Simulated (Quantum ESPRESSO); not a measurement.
Run report: GaSb, relaxation of cell and atoms (part 1 of 2)

System: GaSb (F-43m, 2 atoms in the cell).
Method: Kohn-Sham DFT of a periodic cell, PBE, SSSP 1.3 efficiency PBE, no spin polarisation (Quantum ESPRESSO 7.5).

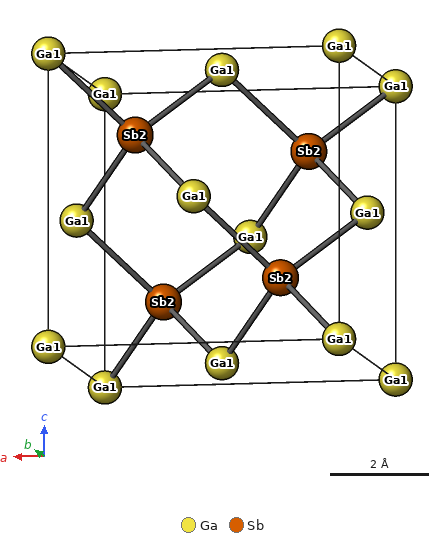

Figure 1. The input geometry (ball-and-stick view of the cell 4 times as large as that of the calculation, set on its symmetry axes, seen at an oblique angle; atoms are numbered from 1 in the order of the input).

Input
```
&CONTROL
  calculation = 'vc-relax'
  prefix = 'pwscf'
  outdir = './tmp'
  pseudo_dir = './pseudo'
  tprnfor = .true.
  tstress = .true.
  disk_io = 'low'
  nstep = 40
  forc_conv_thr = 0.0004
  etot_conv_thr = 1d-05
/
&SYSTEM
  ibrav = 0
  nat = 2
  ntyp = 2
  ecutwfc = 70
  ecutrho = 560
  nbnd = 21
  occupations = 'smearing'
  smearing = 'gaussian'
  degauss = 0.00367493
/
&ELECTRONS
  conv_thr = 4d-10
  electron_maxstep = 120
  mixing_beta = 0.5
/
&IONS
  ion_dynamics = 'bfgs'
/
&CELL
  cell_dynamics = 'bfgs'
  press = 90
  press_conv_thr = 0.3
/
ATOMIC_SPECIES
Ga    69.7230 Ga.pbe-dn-kjpaw_psl.1.0.0.UPF
Sb   121.7600 sb_pbe_v1.4.uspp.F.UPF
CELL_PARAMETERS angstrom
   0.0000000000    3.0480000000    3.0480000000
   3.0480000000    0.0000000000    3.0480000000
   3.0480000000    3.0480000000    0.0000000000
ATOMIC_POSITIONS crystal
Ga     0.0000000000    0.0000000000    0.0000000000
Sb     0.2500000000    0.2500000000    0.2500000000
K_POINTS automatic
10 10 10 0 0 0
```

Launched with:
```bash
OMP_NUM_THREADS=1 pw.x -in pw.in > pw.out
```

Log
```
This program is part of the open-source Quantum ESPRESSO suite
     for quantum simulation of materials; please cite
         "P. Giannozzi et al., J. Phys.:Condens. Matter 21 395502 (2009);
         "P. Giannozzi et al., J. Phys.:Condens. Matter 29 465901 (2017);
         "P. Giannozzi et al., J. Chem. Phys. 152 154105 (2020);
          URL
     in publications or presentations arising from this work. More details at

     file Ga.pbe-dn-kjpaw_psl.1.0.0.UPF: wavefunction(s)  4S renormalized
     Message from routine setup:
     using ibrav=0 with symmetry is DISCOURAGED, use correct ibrav instead

     G-vector sticks info
     --------------------
     sticks:   dense  smooth     PW     G-vecs:    dense   smooth      PW
     Sum        2563    1285    379                85515    30395    4909

     Using Slab Decomposition

     bravais-lattice index     =            0
     lattice parameter (alat)  =       8.1457  a.u.
     unit-cell volume          =     382.1831 (a.u.)^3
     number of atoms/cell      =            2
     number of atomic types    =            2
     number of electrons       =        28.00
     number of Kohn-Sham states=           21
     kinetic-energy cutoff     =      70.0000  Ry
     charge density cutoff     =     560.0000  Ry
     scf convergence threshold =      4.0E-10
     mixing beta               =       0.5000
     number of iterations used =            8  plain     mixing
     energy convergence thresh.=      1.0E-05
     force convergence thresh. =      4.0E-04
     press convergence thresh. =      3.0E-01
     Exchange-correlation=  SLA  PW   PBX  PBC
                           (   1   4   3   4   0   0   0)
     nstep                     =           40

     celldm(1)=   8.145708  celldm(2)=   0.000000  celldm(3)=   0.000000
     celldm(4)=   0.000000  celldm(5)=   0.000000  celldm(6)=   0.000000

     crystal axes: (cart. coord. in units of alat)
               a(1) = (   0.000000   0.707107   0.707107 )
               a(2) = (   0.707107   0.000000   0.707107 )
               a(3) = (   0.707107   0.707107   0.000000 )

     reciprocal axes: (cart. coord. in units 2 pi/alat)
               b(1) = ( -0.707107  0.707107  0.707107 )
               b(2) = (  0.707107 -0.707107  0.707107 )
               b(3) = (  0.707107  0.707107 -0.707107 )

     PseudoPot. # 1 for Ga read from file:
     Ga.pbe-dn-kjpaw_psl.1.0.0.UPF
     Pseudo is Projector augmented-wave + core cor, Zval = 13.0
     Generated using "atomic" code by A. Dal Corso  v.5.1
     Shape of augmentation charge: PSQ
     Using radial grid of 1205 points,  6 beta functions with:
                l(1) =   0
                l(2) =   0
                l(3) =   1
                l(4) =   1
                l(5) =   2
                l(6) =   2
     Q(r) pseudized with 0 coefficients

     PseudoPot. # 2 for Sb read from file:
     sb_pbe_v1.4.uspp.F.UPF
     Pseudo is Ultrasoft + core correction, Zval = 15.0
     Generated by new atomic code, or converted to UPF format
     Using radial grid of  891 points,  6 beta functions with:
                l(1) =   0
                l(2) =   0
                l(3) =   1
                l(4) =   1
                l(5) =   2
                l(6) =   2
     Q(r) pseudized with  8 coefficients,  rinner =    1.350   1.350   1.350
                                                       1.350   1.350

     atomic species   valence    mass     pseudopotential
     Ga               13.00    69.72300     Ga( 1.00)
     Sb               15.00   121.76000     Sb( 1.00)

     24 Sym. Ops. (no inversion) found

   Cartesian axes

     site n.     atom                  positions (alat units)
         1        Ga     tau(   1) = (   0.0000000   0.0000000   0.0000000  )
         2        Sb     tau(   2) = (   0.3535534   0.3535534   0.3535534  )

     number of k points=    47  Gaussian smearing, width (Ry)=  0.0037
                       cart. coord. in units 2pi/alat
        k(    1) = (   0.0000000   0.0000000   0.0000000), wk =   0.0020000
        k(    2) = (   0.0707107   0.0707107  -0.0707107), wk =   0.0160000
        k(    3) = (   0.1414214   0.1414214  -0.1414214), wk =   0.0160000
        k(    4) = (   0.2121320   0.2121320  -0.2121320), wk =   0.0160000
        k(    5) = (   0.2828427   0.2828427  -0.2828427), wk =   0.0160000
        k(    6) = (  -0.3535534  -0.3535534   0.3535534), wk =   0.0080000
        k(    7) = (   0.1414214  -0.0000000   0.0000000), wk =   0.0120000
        k(    8) = (   0.2121320   0.0707107  -0.0707107), wk =   0.0480000
        k(    9) = (   0.2828427   0.1414214  -0.1414214), wk =   0.0480000
        k(   10) = (   0.3535534   0.2121320  -0.2121320), wk =   0.0480000
        k(   11) = (  -0.2828427  -0.4242641   0.4242641), wk =   0.0480000
        k(   12) = (  -0.2121320  -0.3535534   0.3535534), wk =   0.0480000
        k(   13) = (  -0.1414214  -0.2828427   0.2828427), wk =   0.0480000
        k(   14) = (  -0.0707107  -0.2121320   0.2121320), wk =   0.0480000
        k(   15) = (   0.0000000  -0.1414214   0.1414214), wk =   0.0240000
        k(   16) = (   0.2828427  -0.0000000   0.0000000), wk =   0.0120000
        k(   17) = (   0.3535534   0.0707107  -0.0707107), wk =   0.0480000
        k(   18) = (   0.4242641   0.1414214  -0.1414214), wk =   0.0480000
        k(   19) = (  -0.2121320  -0.4949747   0.4949747), wk =   0.0480000
        k(   20) = (  -0.1414214  -0.4242641   0.4242641), wk =   0.0480000
        k(   21) = (  -0.0707107  -0.3535534   0.3535534), wk =   0.0480000
        k(   22) = (   0.0000000  -0.2828427   0.2828427), wk =   0.0240000
        k(   23) = (   0.4242641   0.0000000  -0.0000000), wk =   0.0120000
        k(   24) = (   0.4949747   0.0707107  -0.0707107), wk =   0.0480000
        k(   25) = (  -0.1414214  -0.5656854   0.5656854), wk =   0.0480000
        k(   26) = (  -0.0707107  -0.4949747   0.4949747), wk =   0.0480000
        k(   27) = (  -0.0000000  -0.4242641   0.4242641), wk =   0.0240000
        k(   28) = (   0.5656854  -0.0000000   0.0000000), wk =   0.0120000
        k(   29) = (  -0.0707107  -0.6363961   0.6363961), wk =   0.0480000
        k(   30) = (   0.0000000  -0.5656854   0.5656854), wk =   0.0240000
        k(   31) = (  -0.7071068   0.0000000   0.0000000), wk =   0.0060000
        k(   32) = (   0.2828427   0.1414214   0.0000000), wk =   0.0480000
        k(   33) = (   0.3535534   0.2121320  -0.0707107), wk =   0.0960000
        k(   34) = (  -0.2828427  -0.4242641   0.5656854), wk =   0.0960000
        k(   35) = (  -0.2121320  -0.3535534   0.4949747), wk =   0.0480000
        k(   36) = (   0.4242641   0.1414214  -0.0000000), wk =   0.0480000
        k(   37) = (  -0.2121320  -0.4949747   0.6363961), wk =   0.0960000
        k(   38) = (  -0.1414214  -0.4242641   0.5656854), wk =   0.0960000
        k(   39) = (  -0.0707107  -0.3535534   0.4949747), wk =   0.0960000
        k(   40) = (   0.0000000  -0.2828427   0.4242641), wk =   0.0480000
        k(   41) = (  -0.1414214  -0.5656854   0.7071068), wk =   0.0480000
        k(   42) = (  -0.0707107  -0.4949747   0.6363961), wk =   0.0960000
        k(   43) = (  -0.0000000  -0.4242641   0.5656854), wk =   0.0480000
        k(   44) = (  -0.7071068   0.1414214   0.0000000), wk =   0.0240000
        k(   45) = (  -0.1414214  -0.4242641   0.7071068), wk =   0.0480000
        k(   46) = (  -0.0707107  -0.3535534   0.6363961), wk =   0.0480000
        k(   47) = (  -0.7071068   0.2828427   0.0000000), wk =   0.0240000

     Dense  grid:    85515 G-vectors     FFT dimensions: (  64,  64,  64)

     Smooth grid:    30395 G-vectors     FFT dimensions: (  45,  45,  45)

     Initial potential from superposition of free atoms

     starting charge      26.9970, renormalised to      28.0000
     Starting wfcs are   18 randomized atomic wfcs +    3 random wfcs

     Self-consistent Calculation

     iteration #  1     ecut=    70.00 Ry     beta= 0.50
     Davidson diagonalization with overlap
     ethr =  1.00E-02,  avg # of iterations =  5.7

     total energy              =    -462.73064546 Ry
     estimated scf accuracy    <       0.71262089 Ry

     iteration #  2     ecut=    70.00 Ry     beta= 0.50
     Davidson diagonalization with overlap
     ethr =  2.55E-03,  avg # of iterations =  2.0

     total energy              =    -462.87417099 Ry
     estimated scf accuracy    <       0.01697902 Ry

     iteration #  3     ecut=    70.00 Ry     beta= 0.50
     Davidson diagonalization with overlap
     ethr =  6.06E-05,  avg # of iterations =  9.3

     total energy              =    -462.89931693 Ry
     estimated scf accuracy    <       0.01148180 Ry

     iteration #  4     ecut=    70.00 Ry     beta= 0.50
     Davidson diagonalization with overlap
     ethr =  4.10E-05,  avg # of iterations =  1.3

     total energy              =    -462.90075125 Ry
     estimated scf accuracy    <       0.00498870 Ry

     iteration #  5     ecut=    70.00 Ry     beta= 0.50
     Davidson diagonalization with overlap
     ethr =  1.78E-05,  avg # of iterations =  4.1

     total energy              =    -462.90128706 Ry
     estimated scf accuracy    <       0.00002475 Ry

     iteration #  6     ecut=    70.00 Ry     beta= 0.50
     Davidson diagonalization with overlap
     ethr =  8.84E-08,  avg # of iterations = 11.3

     total energy              =    -462.90148765 Ry
     estimated scf accuracy    <       0.00002128 Ry

     iteration #  7     ecut=    70.00 Ry     beta= 0.50
     Davidson diagonalization with overlap
     ethr =  7.60E-08,  avg # of iterations =  4.4

     total energy              =    -462.90149066 Ry
     estimated scf accuracy    <       0.00000078 Ry

     iteration #  8     ecut=    70.00 Ry     beta= 0.50
     Davidson diagonalization with overlap
     ethr =  2.80E-09,  avg # of iterations =  5.1

     total energy              =    -462.90149190 Ry
     estimated scf accuracy    <       0.00000381 Ry

     iteration #  9     ecut=    70.00 Ry     beta= 0.50
     Davidson diagonalization with overlap
     ethr =  2.80E-09,  avg # of iterations =  4.1

     total energy              =    -462.90149220 Ry
     estimated scf accuracy    <       0.00000002 Ry

     iteration # 10     ecut=    70.00 Ry     beta= 0.50
     Davidson diagonalization with overlap
     ethr =  6.35E-11,  avg # of iterations =  3.3

     total energy              =    -462.90149221 Ry
     estimated scf accuracy    <          3.5E-09 Ry

[... 65 further cycles ...]
     iteration # 13     ecut=    70.00 Ry     beta= 0.50
     Davidson diagonalization with overlap
     ethr =  5.12E-09,  avg # of iterations =  2.5

     total energy              =    -462.88914555 Ry
     estimated scf accuracy    <       0.00000006 Ry

     iteration # 14     ecut=    70.00 Ry     beta= 0.50
     Davidson diagonalization with overlap
     ethr =  2.28E-10,  avg # of iterations =  4.9

     total energy              =    -462.88914561 Ry
     estimated scf accuracy    <       0.00000001 Ry

     iteration # 15     ecut=    70.00 Ry     beta= 0.50
     Davidson diagonalization with overlap
     ethr =  4.20E-11,  avg # of iterations =  5.0

     total energy              =    -462.88914559 Ry
     estimated scf accuracy    <       0.00000022 Ry

     iteration # 16     ecut=    70.00 Ry     beta= 0.50
     Davidson diagonalization with overlap
     ethr =  4.20E-11,  avg # of iterations =  4.3

     total energy              =    -462.88914560 Ry
     estimated scf accuracy    <       0.00000002 Ry

     iteration # 17     ecut=    70.00 Ry     beta= 0.50
     Davidson diagonalization with overlap
     ethr =  4.20E-11,  avg # of iterations =  4.0

     total energy              =    -462.88914560 Ry
     estimated scf accuracy    <          4.4E-09 Ry

     iteration # 18     ecut=    70.00 Ry     beta= 0.50
     Davidson diagonalization with overlap
     ethr =  1.57E-11,  avg # of iterations =  1.0

     total energy              =    -462.88914560 Ry
     estimated scf accuracy    <          9.8E-10 Ry

     iteration # 19     ecut=    70.00 Ry     beta= 0.50
     Davidson diagonalization with overlap
     ethr =  3.51E-12,  avg # of iterations =  3.4

     total energy              =    -462.88914560 Ry
     estimated scf accuracy    <          5.3E-11 Ry

     iteration # 20     ecut=    70.00 Ry     beta= 0.50
     Davidson diagonalization with overlap
     ethr =  1.90E-13,  avg # of iterations =  5.5

     total energy              =    -462.88914560 Ry
     estimated scf accuracy    <          1.2E-10 Ry

     iteration # 21     ecut=    70.00 Ry     beta= 0.50
     Davidson diagonalization with overlap
     ethr =  1.90E-13,  avg # of iterations =  1.2

     total energy              =    -462.88914560 Ry
     estimated scf accuracy    <          3.2E-11 Ry

     iteration # 22     ecut=    70.00 Ry     beta= 0.50
     Davidson diagonalization with overlap
     ethr =  1.14E-13,  avg # of iterations =  4.2

     End of self-consistent calculation

          k = 0.0000 0.0000 0.0000 (  3479 PWs)   bands (ev):

   -19.8262 -19.8262 -19.8262 -19.7984 -19.7984  -6.0816  -6.0816  -6.0816
    -6.0156  -6.0156  -3.0541   9.1417   9.1417   9.1417   9.9000  11.9059
    11.9059  11.9059  15.0796  18.1248  18.1248

          k = 0.0728 0.0728-0.0728 (  3479 PWs)   bands (ev):

   -19.8261 -19.8257 -19.8257 -19.7983 -19.7983  -6.0860  -6.0799  -6.0799
    -6.0159  -6.0159  -2.9384   7.6445   8.9383   8.9383  10.5516  12.1776
    12.1776  12.4661  15.6982  17.3217  17.3217

          k = 0.1455 0.1455-0.1455 (  3488 PWs)   bands (ev):

   -19.8259 -19.8247 -19.8247 -19.7980 -19.7980  -6.0970  -6.0755  -6.0755
    -6.0164  -6.0164  -2.6005   5.7935   8.5313   8.5313  10.3720  12.6791
    12.6791  13.9777  16.5247  16.8455  16.8455

          k = 0.2183 0.2183-0.2183 (  3458 PWs)   bands (ev):

   -19.8256 -19.8234 -19.8234 -19.7975 -19.7975  -6.1101  -6.0705  -6.0705
    -6.0166  -6.0166  -2.0770   4.1211   8.1567   8.1567  10.0564  12.9440
    12.9440  15.5958  16.3044  17.2176  17.2176

          k = 0.2911 0.2911-0.2911 (  3477 PWs)   bands (ev):

   -19.8254 -19.8225 -19.8225 -19.7971 -19.7971  -6.1204  -6.0671  -6.0671
    -6.0162  -6.0162  -1.4840   2.8196   7.9104   7.9104   9.8431  12.9378
    12.9378  15.7075  17.6624  18.3662  18.3662

          k =-0.3638-0.3638 0.3638 (  3444 PWs)   bands (ev):

   -19.8253 -19.8221 -19.8221 -19.7969 -19.7969  -6.1243  -6.0659  -6.0659
    -6.0159  -6.0159  -1.1688   2.2656   7.8256   7.8256   9.7702  12.9026
    12.9026  15.5835  19.1433  19.5334  19.5334

          k = 0.1455 0.0000-0.0000 (  3491 PWs)   bands (ev):

   -19.8266 -19.8253 -19.8253 -19.7986 -19.7979  -6.0893  -6.0782  -6.0782
    -6.0168  -6.0153  -2.8997   7.6604   8.5751   8.5751  11.0385  11.7119
    12.6645  12.6645  15.8720  16.4125  18.2656

          k = 0.2183 0.0728-0.0728 (  3486 PWs)   bands (ev):
```

The PBE cell relaxation behind this (2 atoms in its input) needed 17 min on one thread of Intel Xeon Platinum 8259CL (Skylake/Cascade Lake). The host was shared with other jobs, which can slow a run.
